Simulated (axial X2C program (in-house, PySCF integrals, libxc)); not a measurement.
**PbFe: relativistic diatomic calculation**

System: PbFe, single determinant with Ω = 2.
Method: PW91, two-component X2C with atomic mean-field Coulomb and Gaunt terms, Pb dyall-cv3z, Fe dyall-cv3z (cores contracted) (axial X2C program (in-house, PySCF integrals, libxc)).

Summary:

| quantity | value |
| --- | --- |
| outcome | converged |
| bond length rₑ | 2.618 Å |
| ωₑ | 183.8 cm⁻¹ |
| energy at the minimum | −22166.77138 hartree |
| depth below the fragments | 1.49 eV |
| hardware | 1 thread of Arm Neoverse V1, 24 GiB of memory available, shared host |
| wall time | 6.1 s |
| peak memory | 0.91 GiB |

Remarks:

Limits: 5 of the 10 points asked for were kept.

Input:
```
{"zs": [82, 26], "q": 0, "bas": ["dyall-cv3z", "dyall-cv3z"], "levels": ["PBE0", "HF", "PW91"], "cc": true, "r0": 2.6, "thr": -1.0, "nmax": 90, "npts": 10, "nst": 2, "ntry": 6}
```

The line is the task of a batch: nuclear charges, charge, bases, the levels to run, a first guess of the distance and further settings. This report covers PW91 with spin-orbit coupling. The log is that of the reference distance 2.638 Å.

The run was one of a batch that the task file lists, launched with:
```bash
python <driver script> task.json out
```

Log:
```
two-component X2C + atomic mean field  PW91
basis functions 270  fitting functions 1457  grid points 5802
iter        total energy     max residual
   1     -22166.760627531     3.47e-01
   2     -22166.769769735     1.39e-02
   3     -22166.770505045     4.27e-02
   4     -22166.770975694     3.74e-02
   5     -22166.771269936     8.84e-03
   6     -22166.771326611     3.56e-03
   7     -22166.771336217     2.30e-03
   8     -22166.771340590     9.02e-04
   9     -22166.771340882     3.70e-04
  10     -22166.771341000     1.41e-04
  11     -22166.771341015     9.75e-05
  12     -22166.771341024     8.19e-06
converged
one-electron -31170.07304128  Coulomb 9049.75134020  exact exchange 0.00000000  xc functional -453.58443751  nuclear repulsion 427.67468297  atomic mean-field constant -20.53988540
```

The points of the curve:

```
R (Å)    E (hartree)  dipole (D; origin at the first atom, positive when the second is positive)  highest filled (eV)  lowest empty (eV)
2.480  −22166.769042                                                                        0.79                −3.41              −3.37
2.559  −22166.770996                                                                        0.73                −3.41              −3.31
2.638  −22166.771341                                                                        0.66                −3.42              −3.30
2.730  −22166.770292                                                                        0.58                −3.42              −3.29
2.823  −22166.768168                                                                        0.50                −3.42              −3.29
```

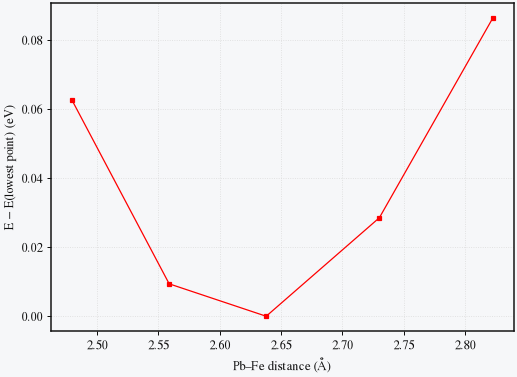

*Energy at 5 bond lengths, for one set of occupations held fixed; the line joins the points.*

A polynomial of degree 3 through 5 points gives rₑ = 2.618 Å, ωₑ = 183.8 cm⁻¹ and Bₑ = 0.05579 cm⁻¹. The minimum lies 1.49 eV below Pb + Fe, each computed as one determinant at the same level.

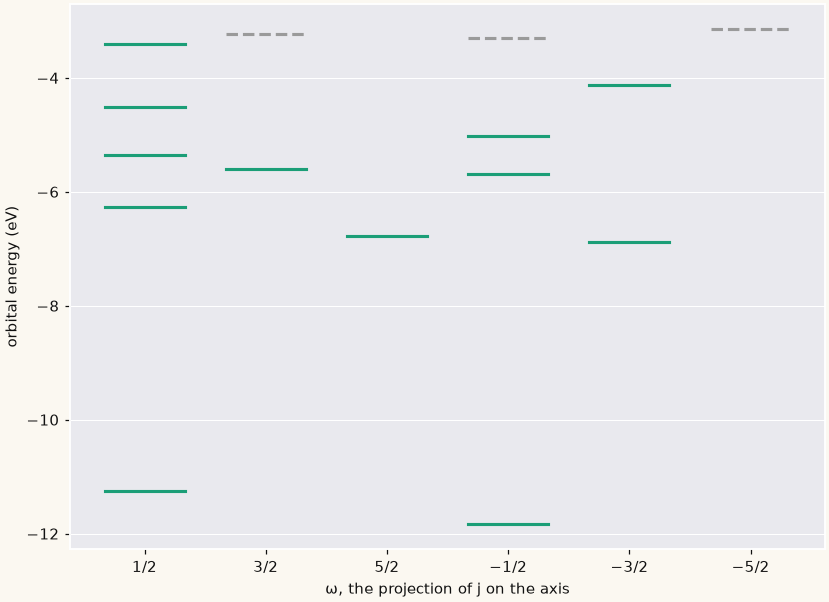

*Orbital energies near the frontier at 2.64 Å, filled (solid) and empty (dashed).*

The highest filled spinor (1/2; 62 % Fe d, 28 % Pb p) lies at −3.42 eV, the lowest empty one (−1/2; 61 % Pb p, 16 % Fe s) at −3.30 eV.
